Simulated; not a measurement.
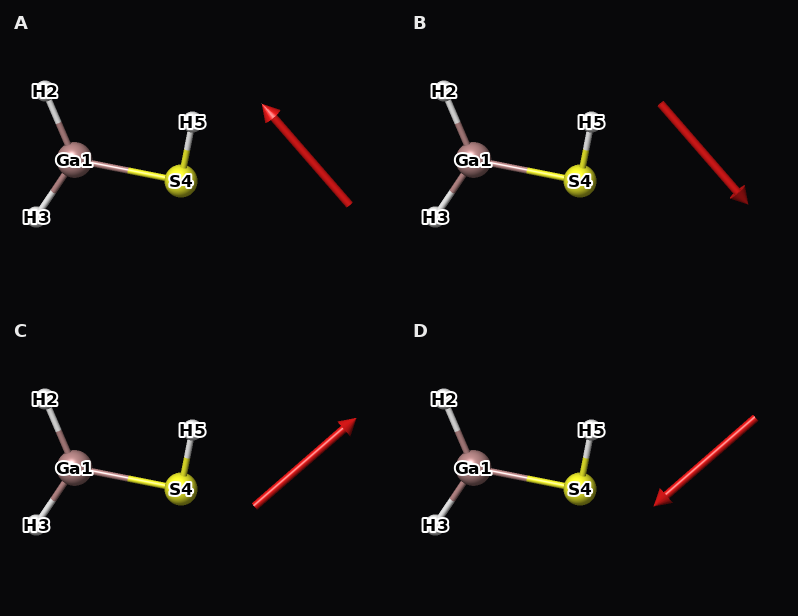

The same molecule four times, each with an arrow. The computed structure is the end point of a PBE0-D4/def2-TZVP optimisation. Level of theory: RKS PBE0-D4/def2-TZVP.

> Which arrow points along the dipole moment, from the negative to the positive end?

A. The dipole moment is 1.17 D; it points from the side of S4 to the side of H2 (the outermost atoms at the two ends).

The PBE0-D4/def2-TZVP relaxation behind this (5 atoms in its input) took 4.4 s (wall time) on 4 threads of Arm Neoverse V2. The host was shared with other jobs. The program was a development build.
